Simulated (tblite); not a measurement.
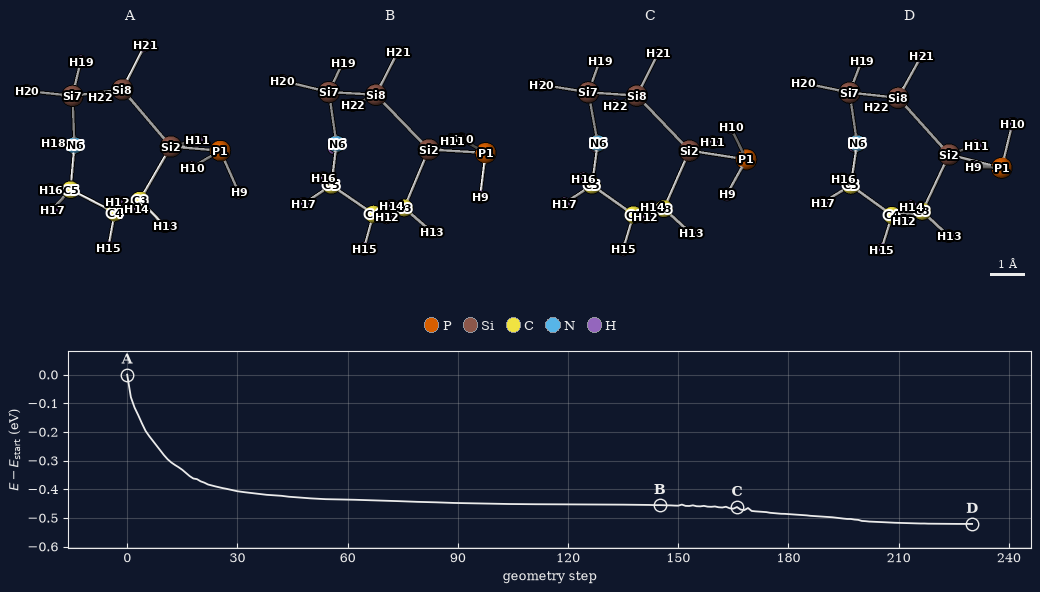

Frames of a relaxation of C3H14NPSi3, marked on the history of the run. The picture is a ball-and-stick view, seen from a free direction.

All numbers below come from GFN2-xTB geometry optimisation, gas phase (tblite 0.8.0). 

Question: Describe the path.

Answer: After 230 geometry steps the energy has fallen by 0.521 eV. The largest moves after the best rigid fit, 2.06 Å, are those of H9 and H10. Largest moves by element: H 2.06 Å, P 0.53 Å, C 0.40 Å, Si 0.29 Å, N 0.12 Å. Near-neighbour distances that change, for instance: Si2–Si8 2.292 → 2.346 Å, Si2–C3 1.867 → 1.916 Å, P1–H10 1.414 → 1.380 Å, P1–H9 1.416 → 1.382 Å. Bond angles that change, for instance: N6–Si7–Si8 114.2° → 101.1°, Si7–N6–H18 106.8° → 119.8°, N6–Si7–H20 106.0° → 114.1°. Among other motions, torsion angles change about P1–Si2 by about 125°. From step 0 to 145: H10 moves most (0.92 Å), energy −0.455 eV. From step 145 to 166: H9 moves most (0.53 Å), energy −0.007 eV. From step 166 to 230: H9 moves most (1.05 Å), energy −0.059 eV.

| step | E − E(0), eV |
| --- | --- |
| 0 | 0.0000 |
| 1 | -0.0784 |
| 2 | -0.1146 |
| 3 | -0.1412 |
| 4 | -0.1696 |
| 5 | -0.1961 |
| 6 | -0.2146 |
| 7 | -0.2313 |
| 8 | -0.2476 |
| 9 | -0.2640 |
| 10 | -0.2807 |
| 22 | -0.3833 |
| 33 | -0.4119 |
| 45 | -0.4271 |
| 56 | -0.4351 |
| 68 | -0.4390 |
| 79 | -0.4439 |
| 91 | -0.4483 |
| 103 | -0.4513 |
| 114 | -0.4524 |
| 126 | -0.4530 |
| 137 | -0.4539 |
| 149 | -0.4570 |
| 161 | -0.4628 |
| 172 | -0.4779 |
| 184 | -0.4901 |
| 195 | -0.5023 |
| 207 | -0.5157 |
| 218 | -0.5200 |
| 230 | -0.5210 |

Timing: the GFN2-xTB geometry optimisation behind this (22 atoms in its input) took 5.2 s on one thread of Arm Neoverse N1, with a peak memory of 0.18 GiB. The host was shared with other jobs.
